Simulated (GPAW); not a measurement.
# Deformation density of monolayer WSe₂

Monolayer WSe₂, with a = 3.320 Å in the plane. The map shows the electron density less that of free, spherical, neutral atoms set at the same places, in a plane through a W atom and its nearest Se neighbour. It comes from a density by PBE in GPAW (a 600 eV cutoff and 9 × 9 × 1 k-points). The cell and the atoms were relaxed with PBE first. Orange marks more electrons than in the free atoms, purple fewer; grey discs hide the 0.65 Å about each nucleus in or near the plane.

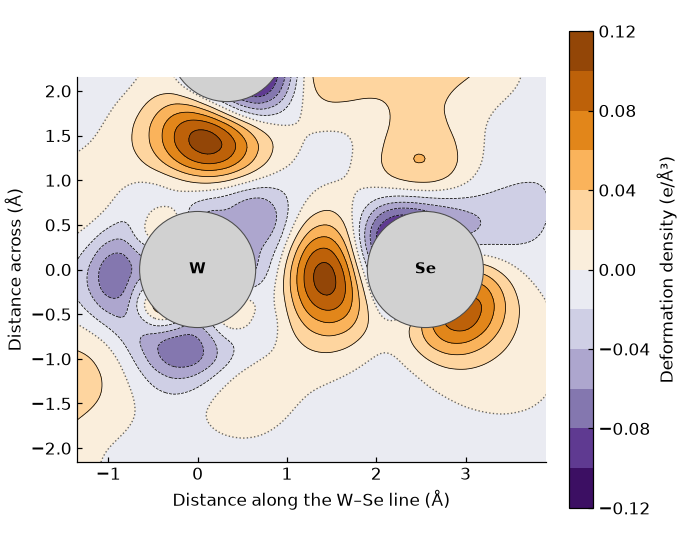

W and Se are 2.55 Å apart, and the deformation density between them is highest about halfway, at 0.115 e/Å³. This pile-up between the nuclei is the sign of a covalent bond. Summed over the region nearest to each atom, the charges are Se −0.05 e and W +0.10 e (positive: electrons lost). In the whole cell, more than half an ångström from the nuclei, the deformation density runs from −0.116 to 0.120 e/Å³.

Values given without a source come from calculations.

The run (GPAW, SCF and density, PBE, WSe2, 3 atoms, k-mesh 9×9×1, cutoff 600 eV) took 14 s on 4 MPI ranks of Arm Neoverse N1, shared host.
